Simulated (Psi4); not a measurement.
## Run report: F2, geometry relaxation

System: F2.
Method: PBE0/def2-TZVPD, RKS (Psi4 1.11).

The geometry comes from this level: PBE0-D4/def2-TZVP.

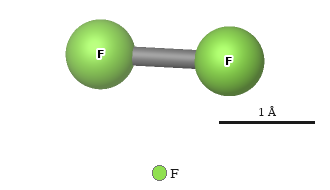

The structure as given in the input (ball-and-stick view, seen at a tilt).

**Input file (input.inp)**
```
memory 1600 mb

molecule molecule1 {
  0 1
  F
  F 1 R2

  R2 = 1.375613
  symmetry c1
}


E, wfn = optimize('pbe0/def2-TZVPD', return_wfn=True)
print_variables()
```

Machine: 1 thread of Intel Xeon @ 2.50GHz (Skylake/Cascade Lake), 160 GiB of memory available, shared host.

Launched with:
```bash
psi4 -i input.inp -o input.out -n 1
```

**The program's output**
```
Psi4 1.11 release

gradient() will perform analytic gradient computation.

   => Loading Basis Set <=

    Name: DEF2-TZVPD
    Role: ORBITAL
    Keyword: BASIS

         ---------------------------------------------------------
                                   SCF
                              RKS Reference
                        1 Threads,   1525 MiB Core
         ---------------------------------------------------------

  ==> Geometry <==

    Molecular point group: c1
    Full point group: D_inf_h

    Geometry (in Angstrom), charge = 0, multiplicity = 1:

       Center              X                  Y                   Z               Mass
    ------------   -----------------  -----------------  -----------------  -----------------
         F            0.000000000000     0.000000000000    -0.687806500000    18.998403162730
         F            0.000000000000     0.000000000000     0.687806500000    18.998403162730

  Running in c1 symmetry.

  Rotational constants: A = ************  B =      0.93781  C =      0.93781 [cm^-1]
  Rotational constants: A = ************  B =  28114.96535  C =  28114.96535 [MHz]
  Nuclear repulsion =   31.159456957930765

  Charge       = 0
  Multiplicity = 1
  Electrons    = 18
  Nalpha       = 9
  Nbeta        = 9

  ==> Algorithm <==

  SCF Algorithm Type is DF.
  DIIS enabled.
  MOM disabled.
  Fractional occupation disabled.
  Guess Type is SAD.
  Energy threshold   = 1.00e-08
  Density threshold  = 1.00e-08
  Integral threshold = 1.00e-12

  ==> Primary Basis <==

  Basis Set: DEF2-TZVPD
    Blend: DEF2-TZVPD
    Number of shells: 28
    Number of basis functions: 80
    Number of Cartesian functions: 92
    Spherical Harmonics?: true
    Max angular momentum: 3

  ==> DFT Potential <==

   => LibXC <=

    Version 7.1.2

   => Composite Functional: PBE0 <=

    PBE0 Hyb-GGA Exchange-Correlation Functional

    Deriv               =              1
    GGA                 =           TRUE
    Meta                =          FALSE

    Exchange Hybrid     =           TRUE
    MP2 Hybrid          =          FALSE

   => Exchange Functionals <=

    0.7500   Perdew, Burke & Ernzerhof

   => Exact (HF) Exchange <=

    0.2500               HF

   => Correlation Functionals <=

    1.0000   Perdew, Burke & Ernzerhof

   => LibXC Density Thresholds  <==

    XC_HYB_GGA_XC_PBEH:  1.00E-15

   => Molecular Quadrature <=

    Radial Scheme          =       TREUTLER
    Pruning Scheme         =           NONE
    Nuclear Scheme         =       TREUTLER

    Blocking Scheme        =         OCTREE
    BS radius alpha        =              1
    Pruning alpha          =              1
    Radial Points          =             75
    Spherical Points       =            302
    Total Points           =          44648
    Total Blocks           =            408
    Max Points             =            256
    Max Functions          =             79
    Weights Tolerance      =       1.00E-15

   => Loading Basis Set <=

    Name: (DEF2-TZVPD AUX)
    Role: JKFIT
    Keyword: DF_BASIS_SCF

  ==> Integral Setup <==

  DFHelper Memory: AOs need 0.009 GiB; user supplied 1.022 GiB.
  SCF_SUBTYPE=INCORE selected. In-core MEM_DF algorithm will be used.
  Using in-core AOs.

  ==> MemDFJK: Density-Fitted J/K Matrices <==

    J tasked:                   Yes
    K tasked:                   Yes
    wK tasked:                   No
    Memory [MiB]:              1046
    Algorithm:                 Core
    Schwarz Cutoff:           1E-12
    Mask sparsity (%):       0.0938
    Fitting Condition:        1E-10

   => Auxiliary Basis Set <=

  Basis Set: (DEF2-TZVPD AUX)
    Blend: DEF2-UNIVERSAL-JKFIT
    Number of shells: 50
    Number of basis functions: 154
    Number of Cartesian functions: 186
    Spherical Harmonics?: true
    Max angular momentum: 4

  Cached 100.0% of DFT collocation blocks in 0.095 [GiB].

  Minimum eigenvalue in the overlap matrix is 9.2911189161E-04.
  Reciprocal condition number of the overlap matrix is 1.8499183865E-04.
    Using symmetric orthogonalization.

  ==> Pre-Iterations <==

  SCF Guess: Superposition of Atomic Densities via on-the-fly atomic UHF (no occupation information).

   -------------------------
    Irrep   Nso     Nmo
   -------------------------
     A         80      80
   -------------------------
    Total      80      80
   -------------------------

  ==> Iterations <==

                           Total Energy        Delta E     RMS |[F,P]|

   @DF-RKS iter SAD:  -199.12754078876208   -1.99128e+02   0.00000e+00
   @DF-RKS iter   1:  -199.39915891640342   -2.71618e-01   2.64864e-03 ADIIS/DIIS
   @DF-RKS iter   2:  -199.40728240303164   -8.12349e-03   1.27111e-03 ADIIS/DIIS
   @DF-RKS iter   3:  -199.40964771977451   -2.36532e-03   8.70720e-05 DIIS
   @DF-RKS iter   4:  -199.40965777281303   -1.00530e-05   3.95345e-05 DIIS
   @DF-RKS iter   5:  -199.40966043266457   -2.65985e-06   2.97863e-06 DIIS
   @DF-RKS iter   6:  -199.40966044565732   -1.29928e-08   1.41098e-07 DIIS
   @DF-RKS iter   7:  -199.40966044568887   -3.15481e-11   5.34825e-09 DIIS
  Energy and wave function converged.

  ==> Post-Iterations <==

   Electrons on quadrature grid:
      Ntotal   =   18.0000021897 ; deviation = 2.190e-06

    Orbital Energies [Eh]
    ---------------------

    Doubly Occupied:

       1A    -24.883768     2A    -24.883733     3A     -1.405071
       4A     -1.135451     5A     -0.631322     6A     -0.571953
       7A     -0.571953     8A     -0.428338     9A     -0.428338

    Virtual:

      10A     -0.122884    11A      0.078415    12A      0.083503
      13A      0.102029    14A      0.102029    15A      0.155954
      16A      0.155954    17A      0.156380    18A      0.318298
      19A      0.423644    20A      0.423644    21A      0.549763
      22A      0.558178    23A      0.574823    24A      0.574823
      25A      0.607149    26A      0.607149    27A      0.614306
      28A      0.614306    29A      0.672579    30A      0.672579
      31A      0.838125    32A      0.987037    33A      1.037572
      34A      1.037572    35A      1.102396    36A      1.492458
      37A      1.877934    38A      1.877934    39A      2.108988
      40A      2.108988    41A      2.149440    42A      2.279318
      43A      2.279318    44A      2.554924    45A      2.554924
      46A      2.978595    47A      3.172330    48A      3.172330
      49A      3.248590    50A      3.525410    51A      3.525410
      52A      3.760883    53A      4.024002    54A      4.932106
      55A      6.376581    56A      6.376581    57A      6.552616
      58A      6.622623    59A      6.622625    60A      6.811673
      61A      6.811673    62A      6.847405    63A      6.847405
      64A      6.976051    65A      6.976051    66A      7.403150
      67A      7.403150    68A      7.938391    69A      8.331841
      70A      8.331874    71A      8.337384    72A      8.337384
      73A      8.461568    74A      8.461601    75A      8.840402
      76A      8.891455    77A      8.891455    78A     10.112175
      79A     56.660229    80A     57.683868

    Final Occupation by Irrep:
              A
    DOCC [     9 ]
    NA   [     9 ]
    NB   [     9 ]

  @DF-RKS Final Energy:  -199.40966044568887

   => Energetics <=

    Nuclear Repulsion Energy =             31.1594569579307645
    One-Electron Energy =                -340.1426139655612815
    Two-Electron Energy =                 125.1764545204044055
    DFT Exchange-Correlation Energy =     -15.6029579584627900
    Empirical Dispersion Energy =           0.0000000000000000
    VV10 Nonlocal Energy =                  0.0000000000000000
    Total Energy =                       -199.4096604456888713

Computation Completed

Properties will be evaluated at   0.000000,   0.000000,   0.000000 [a0]

Properties computed using the SCF density matrix

 Multipole Moments:

 ------------------------------------------------------------------------------------
     Multipole            Electronic (a.u.)      Nuclear  (a.u.)        Total (a.u.)
 ------------------------------------------------------------------------------------

 L = 1.  Multiply by 2.5417464519 to convert [e a0] to [Debye]
 Dipole X            :         -0.0000000            0.0000000           -0.0000000
 Dipole Y            :         -0.0000000            0.0000000           -0.0000000
 Dipole Z            :         -0.0000000            0.0000000           -0.0000000
 Magnitude           :                                                    0.0000000

 ------------------------------------------------------------------------------------

	total time  =          2 seconds =       0.03 minutes

         ------------------------------------------------------------
                                   SCF GRAD
         ------------------------------------------------------------

  ==> Geometry <==

    Molecular point group: c1
    Full point group: D_inf_h

    Geometry (in Angstrom), charge = 0, multiplicity = 1:

       Center              X                  Y                   Z               Mass
    ------------   -----------------  -----------------  -----------------  -----------------
         F            0.000000000000     0.000000000000    -0.687806500000    18.998403162730
         F            0.000000000000     0.000000000000     0.687806500000    18.998403162730

  Nuclear repulsion =   31.159456957930765

  ==> Basis Set <==

  Basis Set: DEF2-TZVPD
    Blend: DEF2-TZVPD
    Number of shells: 28
    Number of basis functions: 80
    Number of Cartesian functions: 92
    Spherical Harmonics?: true
    Max angular momentum: 3

  ==> DFJKGrad: Density-Fitted SCF Gradients <==

    Gradient:                    1
    J tasked:                  Yes
    K tasked:                  Yes
    wK tasked:                  No
    Integrals threads:           1
    Memory [MiB]:             1144
    Schwarz Cutoff:          1E-12
    Fitting Condition:       1E-10

   => Auxiliary Basis Set <=

  Basis Set: (DEF2-TZVPD AUX)
    Blend: DEF2-UNIVERSAL-JKFIT
    Number of shells: 50
    Number of basis functions: 154
    Number of Cartesian functions: 186
    Spherical Harmonics?: true
    Max angular momentum: 4

  ==> DFT Potential <==

   => LibXC <=

    Version 7.1.2

   => Composite Functional: PBE0 <=

    PBE0 Hyb-GGA Exchange-Correlation Functional

    Deriv               =              1
    GGA                 =           TRUE
    Meta                =          FALSE

    Exchange Hybrid     =           TRUE
    MP2 Hybrid          =          FALSE

   => Exchange Functionals <=

    0.7500   Perdew, Burke & Ernzerhof

   => Exact (HF) Exchange <=

    0.2500               HF

   => Correlation Functionals <=

    1.0000   Perdew, Burke & Ernzerhof

   => LibXC Density Thresholds  <==

    XC_HYB_GGA_XC_PBEH:  1.00E-15

   => Molecular Quadrature <=

    Radial Scheme          =       TREUTLER
    Pruning Scheme         =           NONE
    Nuclear Scheme         =       TREUTLER

    Blocking Scheme        =         OCTREE
    BS radius alpha        =              1
    Pruning alpha          =              1
    Radial Points          =             75
    Spherical Points       =            302
    Total Points           =          44648
    Total Blocks           =            408
    Max Points             =            256
    Max Functions          =             79
    Weights Tolerance      =       1.00E-15

  -Total Gradient:
     Atom            X                  Y                   Z
    ------   -----------------  -----------------  -----------------
       1        0.000000000000    -0.000000000000    -0.000184778992
       2       -0.000000000000    -0.000000000000     0.000184778992

	total time  =          1 seconds =       0.02 minutes

    			-----------------------------------------

    			 OPTKING 3.0: for geometry optimizations

    			        with contributions from

    			-----------------------------------------

	                            ===> Fragment 1 <==

	 Z (Atomic Numbers)          Masses                          Geom
	       9.000000            18.998403          0.00000000  0.00000000 -1.29976591
	       9.000000            18.998403          0.00000000  0.00000000  1.29976591

	 - Coordinate -           - BOHR/RAD -       - ANG/DEG -
	 R(1,2)           =         2.599532           1.375613

	        --- Internal Coordinate Step in ANG or DEG, aJ/ANG or AJ/DEG ---
	-------------------------------------------------------------------------------
	           Coordinate      Previous         Force          Change          New
	           ----------      --------        ------          ------        ------
	               R(1,2)       1.37561       -0.00152       -0.00020       1.37542
	-------------------------------------------------------------------------------

	                                 ==> Convergence Check <==

	Measures of convergence in internal coordinates in au.

	Criteria marked as inactive (o), active & met (*), and active & unmet ( ).

	----------------------------------------------------------------------------------------------~
	   Step    Total Energy     Delta E     Max Force     RMS Force      Max Disp      RMS Disp   ~
	----------------------------------------------------------------------------------------------~
	  Convergence Criteria     1.00e-06 *    3.00e-04 *             o    1.20e-03 *             o~
	----------------------------------------------------------------------------------------------~
	     1    -199.40966045   -1.99e+02      1.85e-04 *    1.85e-04 o    3.70e-04 *    3.70e-04 o  ~
	----------------------------------------------------------------------------------------------

Next Geometry in Ang
	Fragment 1 (Ang)

	    F   0.0000000000   0.0000000000  -0.6877085488
	    F   0.0000000000   0.0000000000   0.6877085488

    Final optimized geometry and variables:
    Molecular point group: c1
    Full point group: D_inf_h

    Geometry (in Angstrom), charge = 0, multiplicity = 1:

    F
    F             1          R2

    R2        =    1.3756130000

  Variable Map:
  ----------------------------------------------------------------------------
  "CURRENT ENERGY"              =>    -199.409660445689
  "CURRENT REFERENCE ENERGY"    =>    -199.409660445689
  "DD SOLVATION ENERGY"         =>       0.000000000000
  "DFT FUNCTIONAL TOTAL ENERGY" =>    -199.409660445689
  "DFT TOTAL ENERGY"            =>    -199.409660445689
  "DFT VV10 ENERGY"             =>       0.000000000000
  "DFT XC ENERGY"               =>     -15.602957958463
  "GRID ELECTRONS ALPHA"        =>       9.000001094868
  "GRID ELECTRONS BETA"         =>       9.000001094868
  "GRID ELECTRONS TOTAL"        =>      18.000002189736
  "NUCLEAR REPULSION ENERGY"    =>      31.159456957931
  "ONE-ELECTRON ENERGY"         =>    -340.142613965561
  "OPTIMIZATION ITERATIONS"     =>       1.000000000000
  "PCM POLARIZATION ENERGY"     =>       0.000000000000
  "PE ENERGY"                   =>       0.000000000000
  "SCF ITERATION ENERGY"        =>    -199.409660445689
  "SCF ITERATIONS"              =>       7.000000000000
  "SCF TOTAL ENERGY"            =>    -199.409660445689
  "TWO-ELECTRON ENERGY"         =>     125.176454520404
  "XC GRID RADIAL POINTS"       =>      75.000000000000
  "XC GRID SPHERICAL POINTS"    =>     302.000000000000
  "XC GRID TOTAL POINTS"        =>   44648.000000000000

  Array Variable Map:
  ----------------------------------------------------------------------------
  "CURRENT DIPOLE"              =>      -0.000000000000 ... -0.000000000454 1 by 3
  "CURRENT GRADIENT"            =>       0.000000000000 ... 0.000184778992 2 by 3
  "DFT TOTAL GRADIENT"          =>       0.000000000000 ... 0.000184778992 2 by 3
  "SCF DIPOLE"                  =>      -0.000000000000 ... -0.000000000454 1 by 3
  "SCF TOTAL ENERGIES"          =>    -199.127540788762 ... -199.409660445689 1 by 8
  "SCF TOTAL GRADIENT"          =>       0.000000000000 ... 0.000184778992 2 by 3

    Psi4 run time: 0:00:03.41
```

**Standard output**
```
Optimizer: Optimization complete!
```

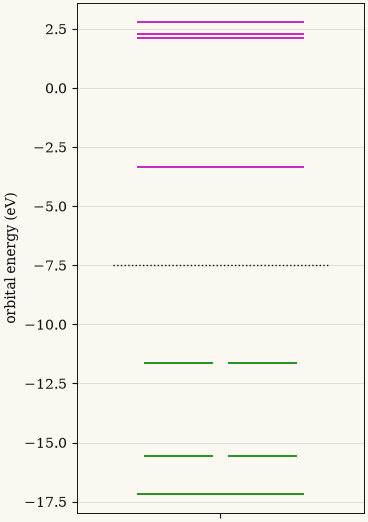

Orbital energies near the frontier; the dotted line parts filled from empty levels, and levels within 0.02 eV of each other stand side by side. Highest filled −11.66 eV, lowest empty −3.34 eV, 8.32 eV apart.

**Summary**

```tsv
quantity	value
outcome	converged
total energy	−199.409660 hartree
basis functions	80
HOMO	−11.66 eV
LUMO	−3.34 eV
dipole moment	0.00 D
wall time	5.1 s
peak memory	0.32 GiB
```
